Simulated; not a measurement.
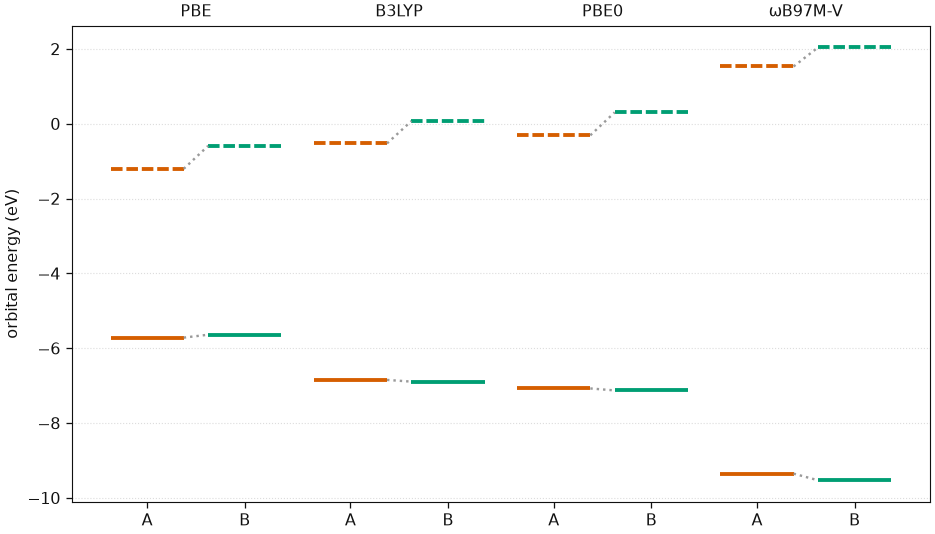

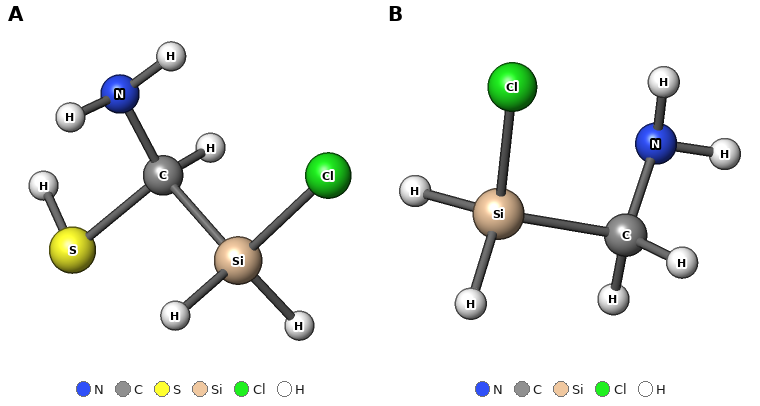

One change: A, CH₆ClNSSi (SMILES N[C@H](S)[SiH2]Cl), becomes B, CH₆ClNSi (SMILES NC[SiH2]Cl). SH on C is replaced by H. HOMO (solid) and LUMO (dashed) computed in def2-TZVPP at PBE0-D4/def2-TZVP geometries, both minima by their frequencies, gas phase. Empty levels above zero depend strongly on the basis.

### What does the change do to HOMO and LUMO?

PBE: the HOMO rises by 0.08 eV, the LUMO rises by 0.61 eV, and the separation goes from 4.51 to 5.05 eV. B3LYP: the HOMO falls by 0.05 eV, the LUMO rises by 0.60 eV, and the separation goes from 6.32 to 6.96 eV. PBE0: the HOMO falls by 0.05 eV, the LUMO rises by 0.61 eV, and the separation goes from 6.77 to 7.43 eV. ωB97M-V: the HOMO falls by 0.18 eV, the LUMO rises by 0.51 eV, and the separation goes from 10.88 to 11.57 eV.

### Do the functionals agree on the effect?

Not on every direction; the HOMO shift lies between −0.18 and 0.08 eV and the LUMO shift between 0.51 and 0.61 eV, while the separations themselves differ by up to 6.5 eV between functionals.

Note: one conformer of each flexible molecule.
